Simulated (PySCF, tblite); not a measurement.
# C₈H₈AlCl: geometry, infrared bands and NMR shifts

What infrared bands and NMR shifts should C₈H₈AlCl (`C=[CH][Al]([Cl])[c]1ccccc1`) show?

Programs: tblite 0.8.0 and PySCF 2.14.0, with density-fitted response routines of our own. Each step states its level of theory. These are calculated values for one molecule in the gas phase, unless marked as measured. Atoms count from 0, in the outputs and in this text.

## 1. The molecule as given

18 atoms, charge 0, multiplicity 1; geometry from: force field or distance geometry start.

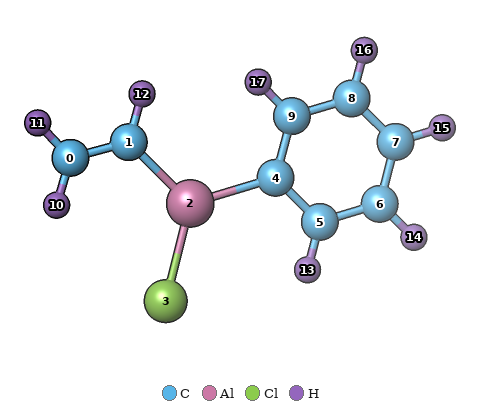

The starting geometry (carbon blue, aluminium pink, chlorine green, hydrogen purple), atoms numbered.

## 2. Optimising the geometry with GFN2-xTB

Job settings and geometry (Å):

```
{"job": {"kind": "relax", "xc": "GFN2-xTB", "basis": "xTB"}, "charge": 0, "multiplicity": 1}
C      4.149300     0.086800     0.194500
C      2.839400     0.334100     0.380400
Al     1.463000    -0.598800    -0.659900
Cl     2.034000    -2.059200    -2.215800
C     -0.458300    -0.209800    -0.332700
C     -1.447400    -0.866500    -1.092000
C     -2.794300    -0.589300    -0.865000
C     -3.160600     0.342300     0.118600
C     -2.181100     0.992000     0.864300
C     -0.836800     0.722700     0.641700
H      4.468800    -0.626500    -0.553700
H      4.880100     0.609100     0.790300
H      2.529300     1.048900     1.152400
H     -1.162400    -1.588800    -1.850200
H     -3.558000    -1.092400    -1.438500
H     -4.216400     0.549600     0.302200
H     -2.473500     1.718300     1.621500
H     -0.083900     1.234000     1.223500
```

Launch:

```
$ OMP_NUM_THREADS=1 python probes_run.py task.json out
```

The driver reads the jobs from task.json and runs them one after another.

**Question.** This job is followed by: GFN2-xTB harmonic vibrations, gas phase; GIAO PBE0/pcSseg-1 NMR shielding, non-relativistic, gas phase. What will the session give for the following? strongest single infrared mode (GFN2-xTB); zero-point energy (GFN2-xTB); 13C shifts against TMS (PBE0/pcSseg-1, means over atoms taken as alike); 1H shifts against TMS (PBE0/pcSseg-1, means over atoms taken as alike); 27Al shifts against AlH4- (PBE0/pcSseg-1); 35Cl shifts against HCl (PBE0/pcSseg-1).

As calculated:

| quantity | value |
| --- | --- |
| strongest single infrared mode (GFN2-xTB) | 646 cm⁻¹, 152 km/mol |
| zero-point energy (GFN2-xTB) | 80.8 kcal/mol |
| 13C shifts against TMS (PBE0/pcSseg-1, means over atoms taken as alike) | 154.3, 145.7, 145.0, 144.0, 137.4, 133.1 ppm |
| 1H shifts against TMS (PBE0/pcSseg-1, means over atoms taken as alike) | 8.19, 7.79, 7.73, 7.21, 7.11, 6.88 ppm |
| 27Al shifts against AlH4- (PBE0/pcSseg-1) | 128.9 ppm |
| 35Cl shifts against HCl (PBE0/pcSseg-1) | -13 ppm |

What this shows: The optimisation took 36 steps and gained 0.258 eV; among the close pairs (by a distance rule), Al2–Cl3 changed most, from 2.209 to 2.030 Å. All 48 modes are real, so the xTB geometry is a minimum. The strongest single mode, at 646 cm⁻¹, moves mainly Al2. Unscaled tight-binding wavenumbers are off by several per cent, some by more. Its intensities can rank the bands wrongly. The most deshielded carbon is C0 (terminal =CH2 carbon), at 154.3 ppm: the olefinic region. At PBE0/pcSseg-1: Shielding is most anisotropic at Cl3 (span 284 ppm, paramagnetic term -188 ppm). NICS(1)zz of -29 ppm above the planar ring from C4 marks a diatropic (aromatic) ring current.

Wall times with 18 atoms in the input: PBE0/pcSseg-1 NMR shielding in PySCF, 82 s, on one thread of Arm Neoverse N1. The hosts were shared with other jobs, which can slow a run.
